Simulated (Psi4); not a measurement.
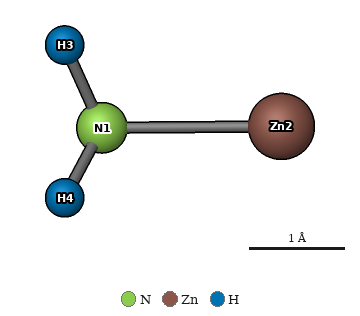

*The structure as given in the input (ball-and-stick view, seen at a tilt; atoms are numbered from 1 in the order of the input). Sticks mark near contacts.*

Bond lengths as drawn: H–N 1.02 Å and N–Zn 1.89 Å.

**ZnNH$_{2}$: polarizability calculation**

ZnNH$_{2}$, multiplicity 2, SMILES [NH2][Zn], computed with HF/cc-pVQZ, UHF (Psi4 1.11).

The geometry comes from this level: PBE0-D4/def2-TZVP.

**The input (run.py)**
```python
import psi4

psi4.set_memory(1600000000)
psi4.set_num_threads(1)
psi4.core.set_output_file('psi4.out', False)

m = psi4.geometry("""
0 2
N     -0.287500     0.194300     0.090800
Zn     1.472700    -0.164600     0.686900
H     -0.844000    -0.656000     0.057600
H     -0.285700     0.565800    -0.855600
symmetry c1
""")

psi4.set_options({
    'reference': 'uhf',
    'puream': True,
    'scf_type': 'df',
    'maxiter': 150,
})

E = psi4.properties("hf/cc-pVQZ", properties=['dipole_polarizabilities'])
print('E =', round(E, 9))
```

Hardware: 1 thread of AMD EPYC (Zen 3), 64 GiB of memory available, shared host.

Launch command:
```bash
python run.py
```

**Log**
```
=> Loading Basis Set <=

    Name: CC-PVQZ
    Role: ORBITAL
    Keyword: BASIS

         ---------------------------------------------------------
                                   SCF
                              UHF Reference
                        1 Threads,   1525 MiB Core
         ---------------------------------------------------------

  ==> Geometry <==

    Molecular point group: c1
    Full point group: C1

    Geometry (in Angstrom), charge = 0, multiplicity = 2:

       Center              X                  Y                   Z               Mass
    ------------   -----------------  -----------------  -----------------  -----------------
         N           -1.400525626414     0.293024902875    -0.464313783109    14.003074004430
         ZN           0.359674373586    -0.065875097125     0.131786216891    63.929142010000
         H           -1.957025626414    -0.557275097125    -0.497513783109     1.007825032230
         H           -1.398725626414     0.664524902875    -1.410713783109     1.007825032230

  Running in c1 symmetry.

  Rotational constants: A =      9.74822  B =      0.34501  C =      0.33857 [cm^-1]
  Rotational constants: A = 292244.14976  B =  10343.17019  C =  10150.02707 [MHz]
  Nuclear repulsion =   79.281913221889880

  Charge       = 0
  Multiplicity = 2
  Electrons    = 39
  Nalpha       = 20
  Nbeta        = 19

  ==> Algorithm <==

  SCF Algorithm Type is DF.
  DIIS enabled.
  MOM disabled.
  Fractional occupation disabled.
  Guess Type is SAD.
  Energy threshold   = 1.00e-06
  Density threshold  = 1.00e-06
  Integral threshold = 1.00e-12

  ==> Primary Basis <==

  Basis Set: CC-PVQZ
    Blend: CC-PVQZ
    Number of shells: 61
    Number of basis functions: 219
    Number of Cartesian functions: 280
    Spherical Harmonics?: true
    Max angular momentum: 5

   => Loading Basis Set <=

    Name: (CC-PVQZ AUX)
    Role: JKFIT
    Keyword: DF_BASIS_SCF

  ==> Integral Setup <==

  DFHelper Memory: AOs need 0.183 GiB; user supplied 1.118 GiB.
  SCF_SUBTYPE=INCORE selected. In-core MEM_DF algorithm will be used.
  Using in-core AOs.

  ==> MemDFJK: Density-Fitted J/K Matrices <==

    J tasked:                   Yes
    K tasked:                   Yes
    wK tasked:                   No
    Memory [MiB]:              1144
    Algorithm:                 Core
    Schwarz Cutoff:           1E-12
    Mask sparsity (%):       0.9675
    Fitting Condition:        1E-10

   => Auxiliary Basis Set <=

  Basis Set: (CC-PVQZ AUX)
    Blend: CC-PVQZ-JKFIT + DEF2-UNIVERSAL-JKFIT
    Number of shells: 112
    Number of basis functions: 472
    Number of Cartesian functions: 651
    Spherical Harmonics?: true
    Max angular momentum: 6

  Minimum eigenvalue in the overlap matrix is 2.6483928153E-04.
  Reciprocal condition number of the overlap matrix is 3.5398220879E-05.
    Using symmetric orthogonalization.

  ==> Pre-Iterations <==

  SCF Guess: Superposition of Atomic Densities via on-the-fly atomic UHF (no occupation information).

   -------------------------
    Irrep   Nso     Nmo
   -------------------------
     A        219     219
   -------------------------
    Total     219     219
   -------------------------

  ==> Iterations <==

                           Total Energy        Delta E     RMS |[F,P]|

   @DF-UHF iter SAD: -1829.05714110871259   -1.82906e+03   0.00000e+00
   @DF-UHF iter   1: -1831.40775405328964   -2.35061e+00   1.80232e-02 ADIIS/DIIS
   @DF-UHF iter   2: -1787.43464028894550    4.39731e+01   3.92304e-02 ADIIS/DIIS
   @DF-UHF iter   3: -1833.06980245165914   -4.56352e+01   4.82658e-03 ADIIS/DIIS
   @DF-UHF iter   4: -1833.43322696527639   -3.63425e-01   8.08418e-04 ADIIS/DIIS
   @DF-UHF iter   5: -1833.45070601259022   -1.74790e-02   4.26313e-04 ADIIS/DIIS
   @DF-UHF iter   6: -1833.45595256290039   -5.24655e-03   1.44416e-04 ADIIS/DIIS
   @DF-UHF iter   7: -1833.45749800440262   -1.54544e-03   8.12683e-05 DIIS
   @DF-UHF iter   8: -1833.45831452673769   -8.16522e-04   4.61419e-05 DIIS
   @DF-UHF iter   9: -1833.45877985216930   -4.65325e-04   2.99752e-05 DIIS
   @DF-UHF iter  10: -1833.45900547452379   -2.25622e-04   1.46230e-05 DIIS
   @DF-UHF iter  11: -1833.45904944025506   -4.39657e-05   7.10720e-06 DIIS
   @DF-UHF iter  12: -1833.45905332276629   -3.88251e-06   2.26545e-06 DIIS
   @DF-UHF iter  13: -1833.45905398324271   -6.60476e-07   1.00979e-06 DIIS
   @DF-UHF iter  14: -1833.45905411493641   -1.31694e-07   3.06291e-07 DIIS
  Energy and wave function converged.

  ==> Post-Iterations <==

   @Spin Contamination Metric:   1.002432655E-02
   @S^2 Expected:                7.500000000E-01
   @S^2 Observed:                7.600243265E-01
   @S   Expected:                5.000000000E-01
   @S   Observed:                5.000000000E-01

    Orbital Energies [Eh]
    ---------------------

    Alpha Occupied:

       1A   -353.322225     2A    -44.379115     3A    -38.943628
       4A    -38.943311     5A    -38.941178     6A    -15.508393
       7A     -5.657957     8A     -3.862126     9A     -3.861332
      10A     -3.858494    11A     -1.084274    12A     -0.807444
      13A     -0.807373    14A     -0.803899    15A     -0.803814
      16A     -0.800957    17A     -0.594759    18A     -0.498857
      19A     -0.388138    20A     -0.290363

    Alpha Virtual:

      21A      0.041892    22A      0.050474    23A      0.083519
      24A      0.111482    25A      0.183409    26A      0.190007
      27A      0.207619    28A      0.220566    29A      0.303423
      30A      0.386717    31A      0.400561    32A      0.445276
      33A      0.472342    34A      0.495080    35A      0.529115
      36A      0.529707    37A      0.584491    38A      0.601585
      39A      0.603439    40A      0.634230    41A      0.734792
      42A      0.767597    43A      0.774402    44A      0.807370
      45A      0.819610    46A      0.876581    47A      0.938237
      48A      1.041487    49A      1.112791    50A      1.136500
      51A      1.207671    52A      1.284581    53A      1.294391
      54A      1.311887    55A      1.412650    56A      1.610619
      57A      1.612839    58A      1.678203    59A      1.700254
      60A      1.766570    61A      1.773909    62A      1.800367
      63A      2.145536    64A      2.255880    65A      2.344138
      66A      2.353086    67A      2.368747    68A      2.459324
      69A      2.465330    70A      2.526134    71A      2.529672
      72A      2.568064    73A      2.602260    74A      2.635289
      75A      2.710150    76A      2.731599    77A      2.733793
      78A      2.745840    79A      2.760727    80A      2.801843
      81A      2.830265    82A      2.842935    83A      2.845925
      84A      2.925683    85A      2.960044    86A      2.986099
      87A      3.014834    88A      3.123446    89A      3.198724
      90A      3.203019    91A      3.226587    92A      3.352483
      93A      3.416098    94A      3.584088    95A      3.655368
      96A      3.719144    97A      3.956708    98A      4.062225
      99A      4.075980   100A      4.130165   101A      4.169966
     102A      4.325317   103A      4.425526   104A      4.706432
     105A      4.748932   106A      5.121399   107A      5.134690
     108A      5.288976   109A      5.325676   110A      5.597060
     111A      6.027694   112A      6.072712   113A      6.190173
     114A      6.273534   115A      6.446290   116A      6.555331
     117A      6.725348   118A      6.931977   119A      6.943234
     120A      7.069950   121A      7.231886   122A      7.307210
     123A      7.399859   124A      7.426517   125A      7.641592
     126A      7.709915   127A      7.719072   128A      7.813656
     129A      7.941629   130A      8.089056   131A      8.144706
     132A      8.155462   133A      8.256051   134A      8.316696
     135A      8.322798   136A      8.385959   137A      8.443939
     138A      8.494324   139A      8.557790   140A      8.564172
     141A      8.581007   142A      8.620462   143A      8.647161
     144A      8.650928   145A      8.709842   146A      8.717927
     147A      8.778208   148A      8.781165   149A      8.814413
     150A      8.858144   151A      8.924897   152A      8.972411
     153A      8.980031   154A      8.997863   155A      9.011703
     156A      9.017357   157A      9.017441   158A      9.026566
     159A      9.027990   160A      9.092386   161A      9.127703
     162A      9.219697   163A      9.373831   164A      9.421829
     165A      9.484684   166A      9.497980   167A      9.589309
     168A      9.896500   169A      9.926721   170A     10.053550
     171A     10.076280   172A     10.076408   173A     10.157151
     174A     10.193769   175A     10.431449   176A     10.673046
     177A     10.789269   178A     11.710312   179A     12.002812
     180A     12.106824   181A     12.126627   182A     12.199509
     183A     12.607941   184A     13.350690   185A     13.755253
     186A     14.591065   187A     15.574712   188A     15.591458
     189A     15.787205   190A     15.823830   191A     16.249811
     192A     24.020925   193A     24.020925   194A     24.025090
     195A     24.025092   196A     24.028048   197A     24.028049
     198A     24.030264   199A     24.030417   200A     24.033008
     201A     24.033183   202A     24.035024   203A     26.617587
     204A     26.618950   205A     26.645525   206A     26.650193
     207A     26.753694   208A     26.768824   209A     26.961724
     210A     29.973458   211A     29.973461   212A     29.979301
     213A     29.979476   214A     29.986226   215A     29.987440
     216A     30.006417   217A     30.011302   218A     30.043324
     219A     33.773049

    Beta Occupied:

       1A   -353.320432     2A    -44.378315     3A    -38.944333
       4A    -38.944072     5A    -38.940154     6A    -15.501272
       7A     -5.654067     8A     -3.861481     9A     -3.860921
      10A     -3.857549    11A     -1.063969    12A     -0.807050
      13A     -0.807036    14A     -0.804760    15A     -0.804753
      16A     -0.795825    17A     -0.590407    18A     -0.468634
      19A     -0.360863

    Beta Virtual:

      20A      0.016572    21A      0.064716    22A      0.072349
      23A      0.095261    24A      0.154747    25A      0.197578
      26A      0.197871    27A      0.231055    28A      0.232289
      29A      0.341704    30A      0.395183    31A      0.411628
      32A      0.465511    33A      0.487504    34A      0.508292
      35A      0.540504    36A      0.542172    37A      0.595130
      38A      0.606517    39A      0.624930    40A      0.654196
      41A      0.749477    42A      0.781759    43A      0.788399
      44A      0.814388    45A      0.846201    46A      0.887809
      47A      0.938358    48A      1.043432    49A      1.114631
      50A      1.140868    51A      1.210800    52A      1.288581
      53A      1.298215    54A      1.313724    55A      1.419710
      56A      1.618206    57A      1.623587    58A      1.681421
      59A      1.704321    60A      1.780188    61A      1.785772
      62A      1.818194    63A      2.150760    64A      2.259579
      65A      2.345204    66A      2.356715    67A      2.376274
      68A      2.466398    69A      2.467678    70A      2.528909
      71A      2.537751    72A      2.569619    73A      2.606359
      74A      2.638716    75A      2.717767    76A      2.737656
      77A      2.739283    78A      2.752510    79A      2.767543
      80A      2.808339    81A      2.837580    82A      2.848201
      83A      2.852551    84A      2.930925    85A      2.976698
      86A      2.990120    87A      3.023003    88A      3.129583
      89A      3.204582    90A      3.204967    91A      3.231547
      92A      3.356977    93A      3.420518    94A      3.586861
      95A      3.660015    96A      3.722506    97A      3.959520
      98A      4.063432    99A      4.080561   100A      4.133373
     101A      4.174691   102A      4.330709   103A      4.431897
     104A      4.709062   105A      4.753711   106A      5.124009
     107A      5.137307   108A      5.292240   109A      5.329269
     110A      5.602444   111A      6.028752   112A      6.073866
     113A      6.190819   114A      6.273744   115A      6.447252
     116A      6.557172   117A      6.726750   118A      6.933742
     119A      6.944259   120A      7.072909   121A      7.234007
     122A      7.307809   123A      7.401204   124A      7.427883
     125A      7.643992   126A      7.711462   127A      7.721585
     128A      7.814897   129A      7.944976   130A      8.089883
     131A      8.145299   132A      8.155891   133A      8.256285
     134A      8.319571   135A      8.323497   136A      8.389313
     137A      8.444986   138A      8.495625   139A      8.559791
     140A      8.564831   141A      8.583927   142A      8.621498
     143A      8.647695   144A      8.651302   145A      8.711019
     146A      8.718293   147A      8.781207   148A      8.782343
     149A      8.815470   150A      8.859997   151A      8.928330
     152A      8.975035   153A      8.984205   154A      9.001909
     155A      9.015002   156A      9.018265   157A      9.018360
     158A      9.028118   159A      9.029638   160A      9.096585
     161A      9.129423   162A      9.222891   163A      9.376398
     164A      9.424583   165A      9.489283   166A      9.500742
     167A      9.594023   168A      9.899608   169A      9.929909
     170A     10.060043   171A     10.078627   172A     10.079329
     173A     10.159869   174A     10.198237   175A     10.432990
     176A     10.677100   177A     10.794136   178A     11.712746
     179A     12.006577   180A     12.108933   181A     12.128009
     182A     12.203043   183A     12.610195   184A     13.354203
     185A     13.757482   186A     14.592288   187A     15.574760
     188A     15.591511   189A     15.786748   190A     15.823555
     191A     16.250542   192A     24.020774   193A     24.020774
     194A     24.024717   195A     24.024719   196A     24.027665
     197A     24.027665   198A     24.029955   199A     24.030112
     200A     24.032779   201A     24.032932   202A     24.034823
     203A     26.618035   204A     26.619404   205A     26.644693
     206A     26.649366   207A     26.753024   208A     26.768302
     209A     26.961413   210A     29.973935   211A     29.973937
     212A     29.978971   213A     29.979146   214A     29.985787
     215A     29.987006   216A     30.006032   217A     30.010999
     218A     30.043023   219A     33.777402

    Final Occupation by Irrep:
              A
    DOCC [    19 ]
    SOCC [     1 ]
    NA   [    20 ]
    NB   [    19 ]

  @DF-UHF Final Energy: -1833.45905411493641

   => Energetics <=

    Nuclear Repulsion Energy =             79.2819132218898801
    One-Electron Energy =               -2717.5582242487307667
    Two-Electron Energy =                 804.8172569119047921
    Total Energy =                      -1833.4590541149364071

  UHF NO Occupations:
  HONO-2 :   18  A 1.9996294
  HONO-1 :   19  A 1.9959831
  HONO-0 :   20  A 1.0000000
  LUNO+0 :   21  A 0.0040169
  LUNO+1 :   22  A 0.0003706
  LUNO+2 :   23  A 0.0003105
  LUNO+3 :   24  A 0.0001446

Computation Completed

Properties will be evaluated at   0.000000,   0.000000,   0.000000 [a0]

Properties computed using the HF density matrix

 Multipole Moments:

 ------------------------------------------------------------------------------------
     Multipole            Electronic (a.u.)      Nuclear  (a.u.)        Total (a.u.)
 ------------------------------------------------------------------------------------

 L = 1.  Multiply by 2.5417464519 to convert [e a0] to [Debye]
 Dipole X            :          4.8926795           -4.4771381            0.4155414
 Dipole Y            :         -0.6961467            0.3442537           -0.3518930
 Dipole Z            :          2.0600949           -2.2768130           -0.2167181
 Magnitude           :                                                    0.5860633

 ------------------------------------------------------------------------------------

         ---------------------------------------------------------
                       CPSCF Linear Response Solver
         ---------------------------------------------------------

   ==> Requested Responses <==

    Dipole polarizabilities

   ==> Coupled-Perturbed UHF Solver <==

    Maxiter             =         100
    Convergence         =   1.000E-06
    Number of equations =           6
   -----------------------------------------------------
     Iter   Residual RMS      Max RMS  Remain  Time [s]
   -----------------------------------------------------
    Guess      2.112e+00    2.213e+00       3         2
        1      1.116e+00    1.147e+00       3         4
        2      5.031e-01    5.119e-01       3         6
        3      2.800e-01    2.864e-01       3         9
        4      1.962e-01    2.127e-01       3        11
        5      9.425e-02    1.139e-01       3        13
        6      5.608e-02    7.790e-02       3        15
        7      2.443e-02    3.280e-02       3        17
        8      1.138e-02    1.701e-02       3        19
        9      5.029e-03    7.138e-03       3        21
       10      2.629e-03    3.111e-03       3        23
       11      9.719e-04    1.057e-03       3        25
       12      3.280e-04    3.914e-04       3        27
       13      1.212e-04    1.398e-04       3        28
       14      3.554e-05    3.854e-05       3        30
       15      1.012e-05    1.110e-05       3        32
       16      4.001e-06    4.748e-06       3        34
       17      1.492e-06    1.739e-06       3        37
       18      5.436e-07    6.164e-07       0        38
   -----------------------------------------------------

    Solver has converged.

   ==> Response Properties <==

    => Dipole polarizabilities <=

              X          Y          Z
    ----- ---------- ---------- ----------
      X     50.02544    0.10150    0.51909
      Y      0.10150   48.28432   -1.42601
      Z      0.51909   -1.42601   47.80530

	total time  =         89 seconds =       1.48 minutes
```

**Standard output**
```
E = -1833.459054115
```

**Summary**

| quantity | value |
| --- | --- |
| outcome | converged |
| total energy | −1833.459054 hartree |
| basis functions | 219 |
| ⟨S²⟩ | 0.760 |
| dipole moment | 1.49 D |
| wall time | 91 s |
| peak memory | 1.2 GiB |
